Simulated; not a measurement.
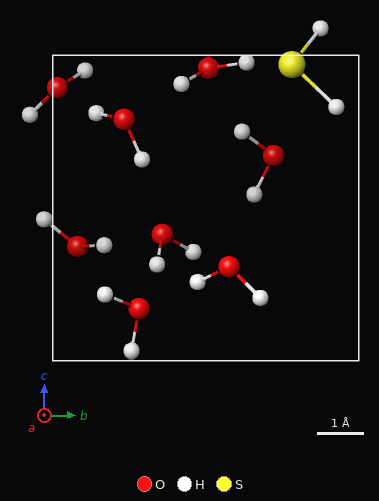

Starting frame of a dynamics run of a periodic cell with 8 H2O + 1 SH2 at 0.986 g/cm³. Style: ball-and-stick. Shown: the simulation cell, along the a axis.

All numbers below come from an electronic-structure code, DFT r2SCAN-D3(BJ), scalar-relativistic, plane waves, PAW.

Input file:
```yaml
accuracy: low
crystal:
  lattice:
    - [6.69433, 0.0, 0.0]
    - [0.0, 6.69433, 0.0]
    - [0.0, 0.0, 6.69433]
  atoms:
    - { symbol: O, position: [0.99905854, 0.57617222, 0.30799028] }
    - { symbol: H, position: [0.99351554, 0.67854398, 0.20613511] }
    - { symbol: H, position: [0.90756937, 0.4735376, 0.25797699] }
    - { symbol: O, position: [0.40361267, 0.35775914, 0.41349275] }
    - { symbol: H, position: [0.51130946, 0.34099371, 0.31524684] }
    - { symbol: H, position: [0.31603731, 0.45934752, 0.3563446] }
    - { symbol: O, position: [0.05206417, 0.08082809, 0.37438482] }
    - { symbol: H, position: [0.16949257, 0.16802641, 0.37821754] }
    - { symbol: H, position: [0.08776019, -0.02904638, 0.463096] }
    - { symbol: O, position: [0.5377186, 0.2326839, 0.79050662] }
    - { symbol: H, position: [0.42352233, 0.1420639, 0.81025705] }
    - { symbol: H, position: [0.51592737, 0.2915467, 0.65886514] }
    - { symbol: O, position: [0.27986882, 0.50876184, -0.04265122] }
    - { symbol: H, position: [0.35153882, 0.63361006, -0.0238742] }
    - { symbol: H, position: [0.38477174, 0.42033887, -0.0942286] }
    - { symbol: O, position: [1.0587523, 0.7220485, 0.67180345] }
    - { symbol: H, position: [1.02052966, 0.65884529, 0.54406155] }
    - { symbol: H, position: [1.1262596, 0.61863003, 0.74988538] }
    - { symbol: O, position: [0.73879166, 0.28176618, 0.17096174] }
    - { symbol: H, position: [0.69972807, 0.2571307, 0.03284114] }
    - { symbol: H, position: [0.81970979, 0.1702702, 0.21716018] }
    - { symbol: O, position: [0.21841264, 0.01472309, 0.89380856] }
    - { symbol: H, position: [0.12047275, 0.10514458, 0.94976737] }
    - { symbol: H, position: [0.144407, -0.07515113, 0.80501749] }
    - { symbol: S, position: [0.70819668, 0.78192644, 0.96954053] }
    - { symbol: H, position: [0.57301654, 0.87550655, 1.08760301] }
    - { symbol: H, position: [0.69723773, 0.92703391, 0.83086259] }
basis:
  ecutwfc: 500.0
kpoints:
  mp_grid: { grid: [1, 1, 1] }
hamiltonian:
  xc: r2scan
  dispersion: d3bj
scf:
  occupations: { method: fermi_dirac, width: 0.05 }
  lower_state_search: "off"
md:
  timestep: 0.5
  n_steps: 70
  ensemble: nvt_langevin
  temperature: 300.0
  initial_velocities: maxwell_boltzmann
  seed: 70717
  friction: 0.02
  masses: [{ species: H, mass: 2.014 }]
```

Launched with:
```bash
dft run input.yaml --threads 1 --pin off --max-ram 3072MiB --backend cpu --events-out ev --progress --plain --runs-dir out
```

### Predict how the run goes.

Over the second half the temperature averages 213 K (spread ±19 K). The potential energy still changes at the end, so equilibrium isn't shown. The potential energy in the second half lies on average 17.3 meV per atom above the first frame. In the second half of the run the atoms are, in the root-mean-square, this far from where they began (common drift taken out): H 0.23 Å, S 0.15 Å, O 0.14 Å. The heavy atoms stay within a fraction of a molecule's size of their starting places; so short a run doesn't tell a liquid from a solid.

Along the run (each row but the first and the last is the mean over the interval that it begins):

```
time (fs)  potential energy (meV/atom)  T (K)
      0.0                          0.0    289
      3.5                         10.1    211
      7.0                         14.2    184
     10.5                         12.6    213
     14.0                         15.8    198
     17.5                         15.9    214
     21.0                         15.4    230
     24.5                         15.2    223
     28.0                         18.3    192
     31.5                         21.1    201
     35.0                         20.4    223
```

The paths of the atoms, magnified 2 times:

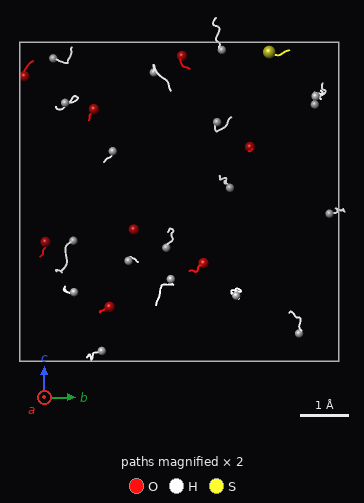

Limits of the set-up: the program's low-accuracy preset was used; masses were changed (H 2.014 u), which shifts the vibrations; the periodic images lie only 6.7 Å apart, so the values are limited by the cell's size.

The run took 13 min on 1 thread of Arm Neoverse V1 (shared host), peak memory 0.6 GiB.
